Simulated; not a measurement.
```
CELL_PARAMETERS angstrom
3.28575 0.00000 0.00000
-1.64288 2.84555 0.00000
0.00000 0.00000 20.36871
ATOMIC_POSITIONS crystal
W 0.00000 0.00000 0.27907
Se 0.33333 0.66667 0.36177
Se 0.33333 0.66667 0.19638
Li 0.44444 0.55556 0.49089
```

A point of a scan over the structure, not its minimum; not relaxed (largest force 0.3 eV/Å); PAW files of the earlier set (soft_1); the program warned that a starting moment wasn't kept; spin-polarised, but the moments vanished.

Theory: DFT PBE+D3(BJ), scalar-relativistic, plane waves, PAW.

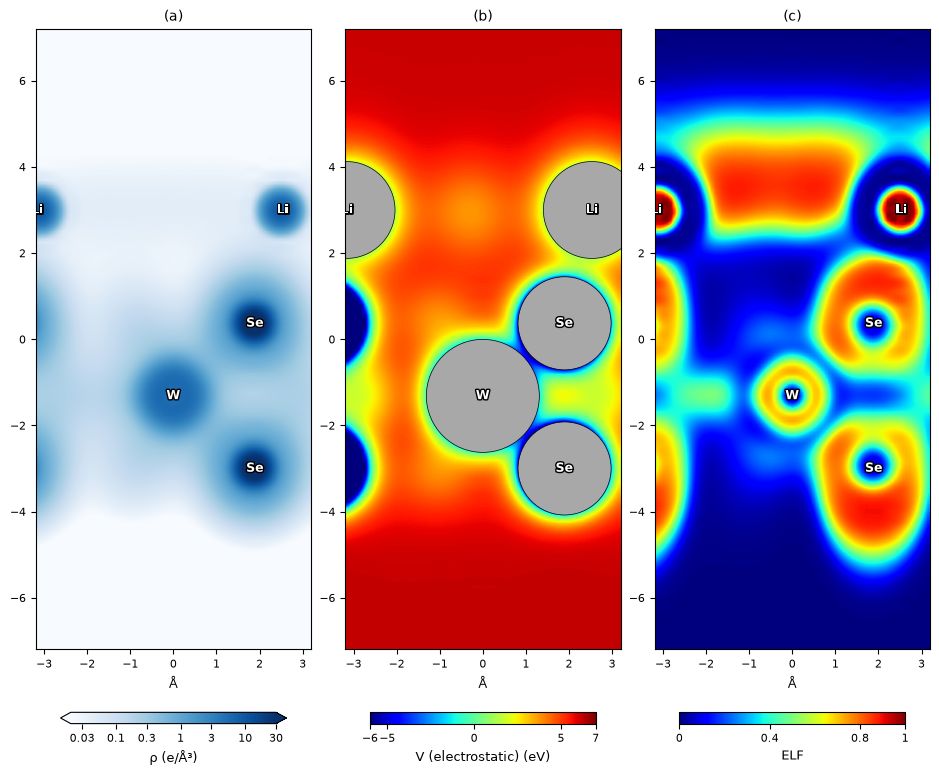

LiWSe₂ (slab). (a) valence pseudo-density; (b) electrostatic potential (local pseudopotential plus Hartree) felt by an electron; (c) ELF on the (110) plane of the calculation cell, a cut from vacuum to vacuum. Grey discs cover the atomic cores in the potential map.

Core electrons are frozen (PAW), and the valence fields are smoothed inside the atomic spheres.

Q: Interpret the plot.

A: The plane passes through W, Se and Li nuclei. W–Se (2.54 Å): ρ is about 0.55 e/Å³ halfway; the ELF is about 0.55 at the midpoint. Li–Se (2.70 Å): ρ at the midpoint is about 0.21 e/Å³; the ELF is about 0.80 at the midpoint. The density dies away to nearly zero in the vacuum. The features right at W and Li lie inside the PAW spheres, where the map follows smoothed inner orbitals and isn't to be read closely. Outside the cores the potential energy rises away from the atoms and is highest in the vacuum; its zero is arbitrary.

Q: Does the calculation make it a metal, or give it a gap?

A: It is gapless in this calculation (a metal or semimetal).

Cost: the PBE+D3(BJ) single point behind this (4 atoms in its input) took 23 s of wall time on 2 threads of AMD EPYC 7R43 (Zen 3), with a peak memory of 0.61 GiB. Launch command: `dft run input.yaml --threads 2 --pin off --max-ram 6144MiB --backend cpu --events-out ev --progress --plain --runs-dir out`. The host was shared with other jobs. The program was a development build.
